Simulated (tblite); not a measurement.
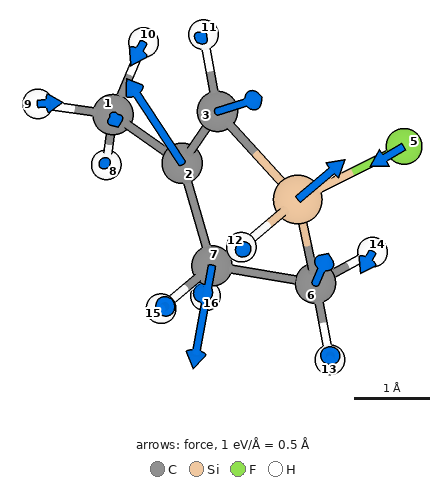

Starting geometry of C5H9FSi with the computed forces as blue arrows. A ball-and-stick model, seen from a free direction.

Theory: GFN2-xTB geometry optimisation, gas phase in tblite. 

What follows when this structure is relaxed?

Answer. It isn't relaxed: the largest force vector, on a C atom, is 3.17 eV/Å. The final displacements have little in common with the starting forces (cosine between the two patterns 0.15). The largest move after the best rigid fit is that of an H atom, 0.96 Å. By element the largest moves are H 0.96 Å, F 0.38 Å, C 0.30 Å, Si 0.17 Å. Near-neighbour distances that change, for instance: C–C 1.443 → 1.506 Å, F–Si 1.669 → 1.622 Å, C–C 1.533 → 1.493 Å, C–H 1.126 → 1.094 Å. Bond angles that change, for instance: F–Si–H 116.5° → 103.0°, Si–C–C 94.5° → 105.8°, C–Si–H 110.7° → 119.5°. Among other motions, torsion angles change about C–C by about 50°, C–C by about 25°, C–Si by about 25°. The energy falls by 0.613 eV in 128 geometry steps. The run took 1.3 s on 1 thread of Arm Neoverse N1, on a shared host.
